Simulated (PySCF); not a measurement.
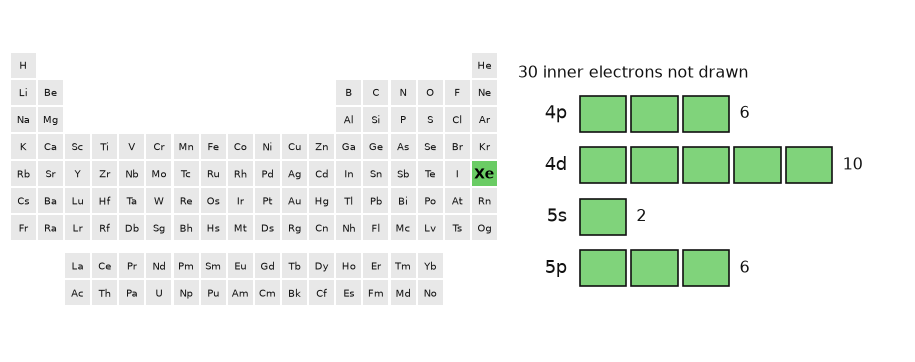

*Left, the place of xenon in the periodic table; right, the outer shells of the nominal configuration: a box for each of the 2l + 1 orbitals, shaded by the share of the shell that is filled, with the electron count at the right.*

## Xe: atomic calculation

System: Xe, configuration 1s2 2s2 2p6 3s2 3p6 3d10 4s2 4p6 4d10 5s2 5p6, multiplicity 1.
Method: unrestricted MN15, cc-pVDZ-PP with ECP28, scalar-relativistic core potential (PySCF).

**Key numbers**

```tsv
quantity	value
outcome	converged
total energy (valence electrons, under a core potential)	−328.539529 hartree
SCF iterations	9
hardware	1 thread of Arm Neoverse V1, 23 GiB of memory available, shared host
wall time	0.65 s
```

**Remarks**

Caveats: level shift left on, which raises the virtual orbital energies.

**Input**
```python
from pyscf import gto, scf, dft, mp, cc
import basis_set_exchange as bse
txt = bse.get_basis("cc-pVDZ-PP", elements=["Xe"], fmt="nwchem", header=False)
cut = txt.index("\nECP")
mol = gto.M(atom="Xe 0 0 0", charge=0, spin=0, symmetry="D2h",
            basis=gto.basis.parse(txt[:cut]),
            ecp={"Xe": gto.basis.parse_ecp(txt[cut:])})
mf = dft.UKS(mol, xc="MN15")
mf.irrep_nelec = {'Ag': (4, 4), 'B1g': (1, 1), 'B2g': (1, 1), 'B3g': (1, 1), 'B1u': (2, 2), 'B2u': (2, 2), 'B3u': (2, 2)}
mf.kernel()
```

The script is an equivalent of what the driver set up; the driver computed the properties (radii, ⟨L²⟩, response) afterwards. It also set what the script leaves out: max_cycle = 50, level_shift = 0.5, guess = minao. It held the occupations shell by shell, which the script's counts by irreducible representation don't always enforce.

Launched within a batch (the task file carries these settings):
```bash
OMP_NUM_THREADS=1 python <driver script> TASK.json OUT
```

**Output (extracts)**
```
damping factor = 0
level_shift factor = 0.5
DIIS = <class 'pyscf.scf.diis.CDIIS'>
diis_start_cycle = 1
diis_space = 10
diis_damp = 0
SCF conv_tol = 1e-09
SCF conv_tol_grad = None
number electrons alpha = 13  beta = 13
irrep_nelec {'Ag': (4, 4), 'B1g': (1, 1), 'B2g': (1, 1), 'B3g': (1, 1), 'B1u': (2, 2), 'B2u': (2, 2), 'B3u': (2, 2)}
XC functionals = MN15
    H. S. Yu, X. He, S. L. Li, and D. G. Truhlar.,  Chem. Sci. 7, 5032-5051 (2016)
    H. S. Yu, X. He, S. L. Li, and D. G. Truhlar.,  Chem. Sci. 7, 5032-5051 (2016)
alpha HOMO (B3u) = -0.263355457708693  LUMO (Ag) = 0.929364963586973
  HOMO = -0.263355457709  LUMO = 0.929364963587  gap/eV = 32.45558
cycle= 1 E= -328.449719795547  delta_E= 5.21  |g|= 0.576  |ddm|= 2.11
alpha HOMO (B2u) = -0.439391649161076  LUMO (Ag) = 0.78624572769156
  HOMO = -0.439391649161  LUMO = 0.786245727692  gap/eV = 33.35129
cycle= 2 E= -328.536843999339  delta_E= -0.0871  |g|= 0.107  |ddm|= 1.07
alpha HOMO (B1u) = -0.367193932250804  LUMO (Ag) = 0.849970187627377
  HOMO = -0.367193932251  LUMO = 0.849970187627  gap/eV = 33.12072
cycle= 3 E= -328.539358839531  delta_E= -0.00251  |g|= 0.0205  |ddm|= 0.0812
alpha HOMO (B1u) = -0.362906842391393  LUMO (Ag) = 0.853608940276268
  HOMO = -0.362906842391  LUMO = 0.853608940276  gap/eV = 33.10308
cycle= 4 E= -328.539522179112  delta_E= -0.000163  |g|= 0.00323  |ddm|= 0.0395
alpha HOMO (B3u) = -0.363987742386218  LUMO (Ag) = 0.852803819668198
  HOMO = -0.363987742386  LUMO = 0.852803819668  gap/eV = 33.11058
cycle= 5 E= -328.539528009584  delta_E= -5.83e-06  |g|= 0.000904  |ddm|= 0.00853
alpha HOMO (B2u) = -0.364119565428286  LUMO (Ag) = 0.852712402898873
  HOMO = -0.364119565428  LUMO = 0.852712402899  gap/eV = 33.11168
cycle= 6 E= -328.539528493429  delta_E= -4.84e-07  |g|= 0.000296  |ddm|= 0.00245
alpha HOMO (B1u) = -0.364128660747575  LUMO (Ag) = 0.852704081848283
  HOMO = -0.364128660748  LUMO = 0.852704081848  gap/eV = 33.11171
cycle= 7 E= -328.539528546369  delta_E= -5.29e-08  |g|= 9.88e-05  |ddm|= 0.000819
alpha HOMO (B3u) = -0.364132214606283  LUMO (Ag) = 0.852699872454806
  HOMO = -0.364132214606  LUMO = 0.852699872455  gap/eV = 33.11169
cycle= 8 E= -328.53952855234  delta_E= -5.97e-09  |g|= 3.52e-05  |ddm|= 0.000274
alpha HOMO (B3u) = -0.364132301750934  LUMO (Ag) = 0.852699759020894
  HOMO = -0.364132301751  LUMO = 0.852699759021  gap/eV = 33.11169
cycle= 9 E= -328.539528553104  delta_E= -7.65e-10  |g|= 1.27e-05  |ddm|= 9.91e-05
converged SCF energy = -328.539528553104  <S^2> = 8.8817842e-15  2S+1 = 1
```

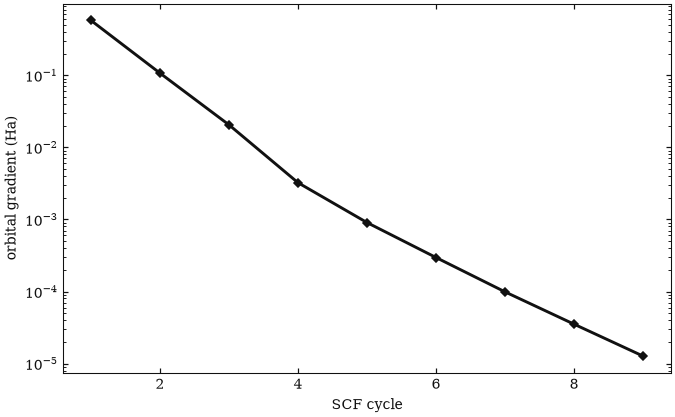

*Convergence: orbital gradient against the SCF cycle.*

The residual falls at every step. It goes from 0.58 to 1.3×10⁻⁵ in 9 steps.

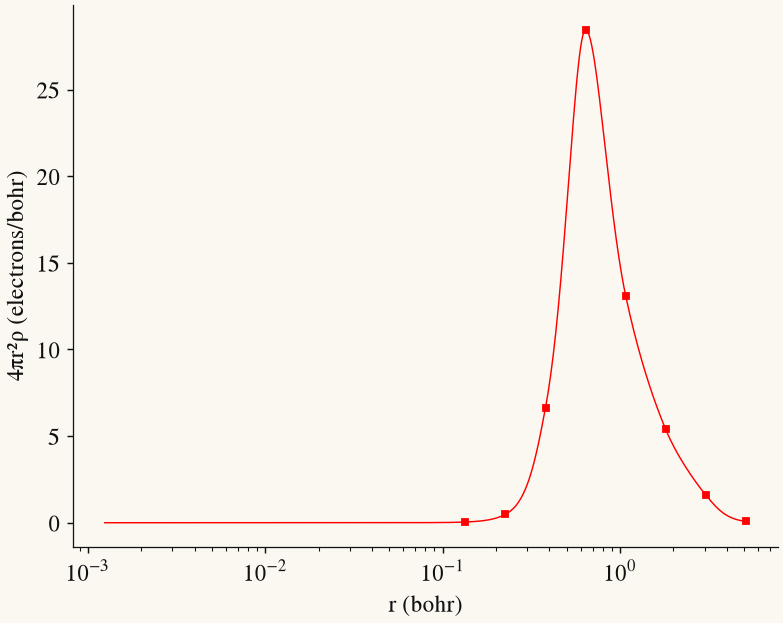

*Spherically averaged radial density 4πr²ρ of the mean field (valence electrons alone, under a core potential); markers are the stored points, which are sparse, and the line is a monotone interpolation between them.*

The largest stored value is 28.5 electrons/bohr at r = 0.64 bohr. Root-mean-square radii of the shells: 4s 0.775, 4p 0.830, 4d 0.943, 5s 1.98, 5p 2.46 bohr.
